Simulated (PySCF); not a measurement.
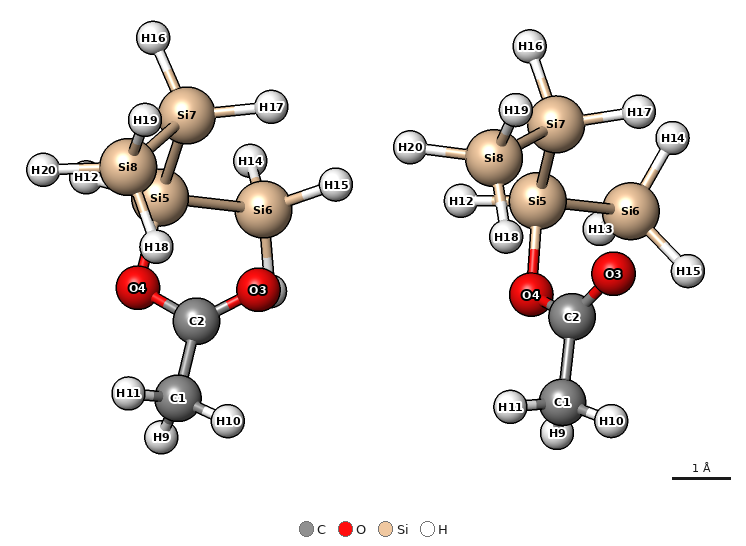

Two geometries of C2H12O2Si4, drawn at one scale. One is the start of a relaxation, the other its converged end. Style: ball-and-stick. Shown from a free direction.

Level of theory: PBE0-D3(BJ)/def2-SVP geometry optimisation, gas phase in PySCF 2.14.0, density-fitted response routines. 

Which of the two is the end point?

The left one is the relaxed one. The start comes from GFN2-xTB. Its atoms were then displaced at random by about 0.01 Å. The largest move after the best rigid fit is that of H13, 1.74 Å. By element the largest moves are H 1.74 Å, O 0.90 Å, C 0.26 Å, Si 0.26 Å. Near-neighbour distances that change, for instance: O3–Si5 2.860 → 2.711 Å, Si8–H18 1.445 → 1.495 Å, C1–C2 1.536 → 1.495 Å, Si5–H12 1.455 → 1.492 Å. Among the angles between lasting bonds that change: Si5–Si7–Si8 118.1° → 107.6°, Si6–Si5–Si7 121.7° → 112.7°, O4–Si5–Si6 101.7° → 109.2°. Among other motions, groups turn about Si5–Si6 by about 75°, O4–Si5 by about 30°, C1–C2 by about 25°. The energy falls by 9.97 kcal/mol in 32 geometry steps.

Cost: the PBE0-D3(BJ)/def2-SVP geometry optimisation behind this (20 atoms in its input) took 7.5 min of wall time on one thread of Intel Xeon 6975P-C, with a peak memory of 0.93 GiB. The host was shared with other jobs.
